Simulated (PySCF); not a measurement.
**NMR shielding calculation of C5H12GeS**

The run: NMR shielding calculation of C5H12GeS, SMILES SC1C[CH2][GeH2][CH2]C1. Method and program: GIAO B3LYP/pcSseg-1 NMR shielding, non-relativistic, IEF-PCM benzene (PySCF 2.14.0).

The geometry comes from this level: GFN2-xTB. Figures and captions count atoms from 1; the log counts them from 0 in places.

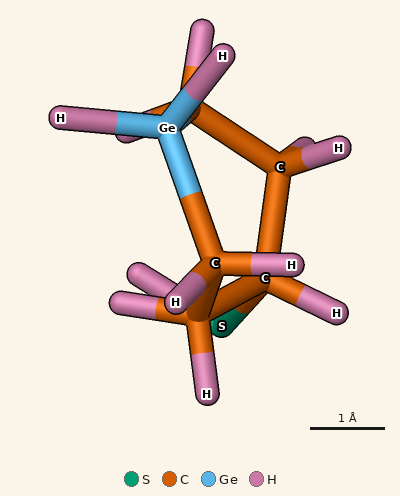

*The input geometry (stick view, seen at an oblique angle). Sticks mark near contacts.*

### The input
```
{"job": {"xc": "B3LYP", "basis": "pcSseg-1", "solvent": "benzene", "kind": "nmr", "pop": false}, "charge": 0, "multiplicity": 1}
S     -2.851463    -0.439635    -0.093815
C     -1.162493    -0.136174    -0.759011
C     -0.645315     1.234965    -0.315276
C      0.114109     1.216851     1.008599
Ge     1.806377     0.235663     0.690610
C      1.206779    -1.060047    -0.684000
C     -0.273343    -1.330273    -0.419945
H     -2.507555    -0.380421     1.191492
H     -1.336743    -0.105891    -1.838798
H     -1.496020     1.919705    -0.260551
H      0.022547     1.618977    -1.093422
H     -0.480518     0.733754     1.785560
H      0.289691     2.240636     1.337669
H      2.901731     1.143428     0.198109
H      2.318481    -0.446752     1.931896
H      1.761447    -1.996343    -0.631635
H      1.342442    -0.661795    -1.690073
H     -0.400870    -1.588544     0.636665
H     -0.619087    -2.188854    -1.001535
```

The first line tells a small driver script what to run in PySCF; the rest is the geometry in Å.

Run as:
```bash
OMP_NUM_THREADS=1 python <driver script> task.json out
```

### What the program printed
```
coarse grid: 69296 points
cycle   1  E = -2672.6575376197  dE = -3.975e-02  |g| = 1.005e+00  |ddm| = 4.013e+00
cycle   2  E = -2672.5885578288  dE =  6.898e-02  |g| = 1.126e+00  |ddm| = 1.269e+00
cycle   3  E = -2672.7565582492  dE = -1.680e-01  |g| = 1.318e-01  |ddm| = 8.399e-01
cycle   4  E = -2672.7601710502  dE = -3.613e-03  |g| = 5.588e-02  |ddm| = 1.774e-01
cycle   5  E = -2672.7608423192  dE = -6.713e-04  |g| = 8.598e-03  |ddm| = 5.880e-02
cycle   6  E = -2672.7608579377  dE = -1.562e-05  |g| = 3.024e-03  |ddm| = 1.080e-02
cycle   7  E = -2672.7608600974  dE = -2.160e-06  |g| = 6.746e-04  |ddm| = 3.554e-03
final grid: 145288 points
cycle   8  E = -2672.7607184629  dE = -1.181e-07  |g| = 8.849e-04  |ddm| = 3.721e-03
cycle   9  E = -2672.7607182708  dE =  1.921e-07  |g| = 1.270e-03  |ddm| = 2.018e-03
cycle  10  E = -2672.7607186462  dE = -3.755e-07  |g| = 7.455e-05  |ddm| = 1.155e-03
cycle  11  E = -2672.7607186474  dE = -1.186e-09  |g| = 2.303e-05  |ddm| = 8.533e-05
cycle  12  E = -2672.7607186475  dE = -1.010e-10  |g| = 3.516e-06  |ddm| = 2.605e-05
```

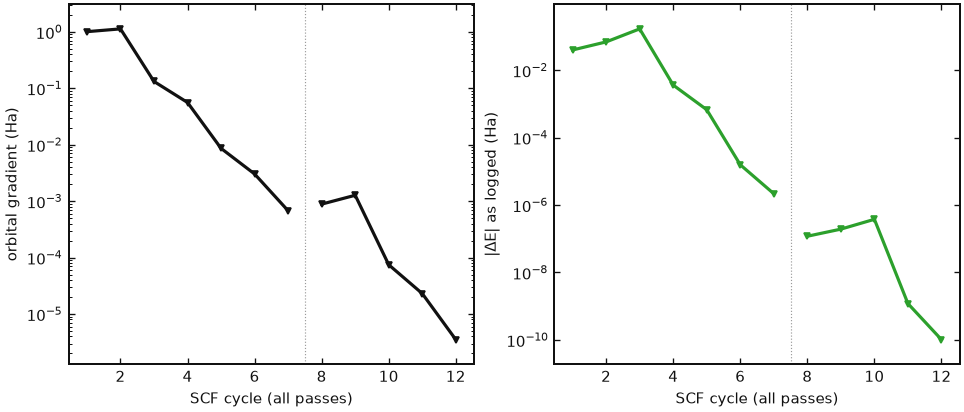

*Convergence of the self-consistent field: orbital gradient and size of the energy change against the SCF cycle. The dotted line marks the change from a coarse to the final integration grid.*

The first 7 cycles use a coarse grid, the final grid takes over at cycle 8, and the field converges after 12 cycles in all.

```
converged SCF energy = -2672.7607186475

GIAO shielding tensors (ppm)
atom      isotropic    diamagn.    paramagn.     s11        s22        s33       span
  0 S      497.327    1055.940    -558.614    237.774    492.929    761.277    523.503
  1 C      136.282     246.425    -110.144    119.685    136.439    152.722     33.037
  2 C      146.321     246.778    -100.457    126.851    150.021    162.092     35.241
  3 C      179.566     248.757     -69.192    170.441    179.052    189.205     18.763
  4 Ge    1450.627    2754.282   -1303.655   1389.417   1432.033   1530.431    141.014
  5 C      172.444     248.855     -76.411    161.778    167.868    187.686     25.908
  6 C      142.982     247.255    -104.273    123.545    139.241    166.161     42.616
  7 H       29.597      30.773      -1.177     22.694     30.234     35.863     13.169
  8 H       29.100      31.118      -2.018     25.113     27.528     34.660      9.547
  9 H       29.443      30.580      -1.137     24.051     28.940     35.337     11.286
 10 H       29.625      31.703      -2.077     25.641     28.503     34.732      9.091
 11 H       30.846      31.528      -0.682     26.025     29.784     36.729     10.704
 12 H       30.854      29.650       1.204     25.095     28.174     39.292     14.196
 13 H       28.019      29.512      -1.493     21.749     21.922     40.386     18.637
 14 H       27.998      29.478      -1.479     21.745     22.087     40.164     18.419
 15 H       30.631      29.543       1.088     24.989     28.081     38.824     13.835
 16 H       31.026      31.047      -0.020     26.709     28.352     38.017     11.308
 17 H       30.470      32.303      -1.833     26.681     30.625     34.104      7.423
 18 H       29.256      30.223      -0.967     23.501     29.380     34.888     11.387
```

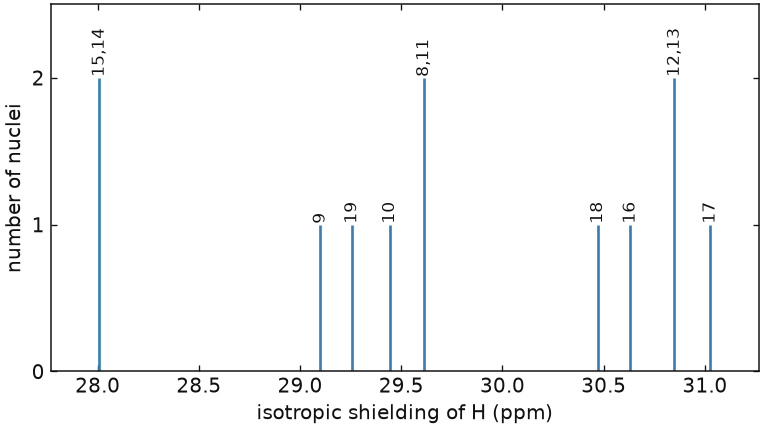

*Isotropic shieldings of the hydrogen nuclei in this fixed geometry, labelled by atom number; shielding grows to the right, so chemical shift grows to the left.*

The least shielded is H15 (28.0 ppm), the most shielded H17 (31.0 ppm).

### Key numbers

| quantity | value |
| --- | --- |
| outcome | converged |
| total energy | −2672.760719 hartree |
| HOMO | −6.49 eV |
| LUMO | 0.45 eV |
| dipole moment | 1.53 D |
| isotropic shielding, S | 497.3 ppm |
| isotropic shielding, C | 136.3 to 179.6 ppm |
| isotropic shielding, Ge | 1450.6 ppm |
| isotropic shielding, H | 28.0 to 31.0 ppm |
| hardware | 1 CPU thread, shared host |
| wall time | 39 s |
| peak memory | 1.2 GiB |

### Remarks

Spin–orbit coupling is left out, which matters for the heavy atoms.

Hardware used: one thread of Intel Xeon at 2.8 GHz. The machine was shared with other jobs.
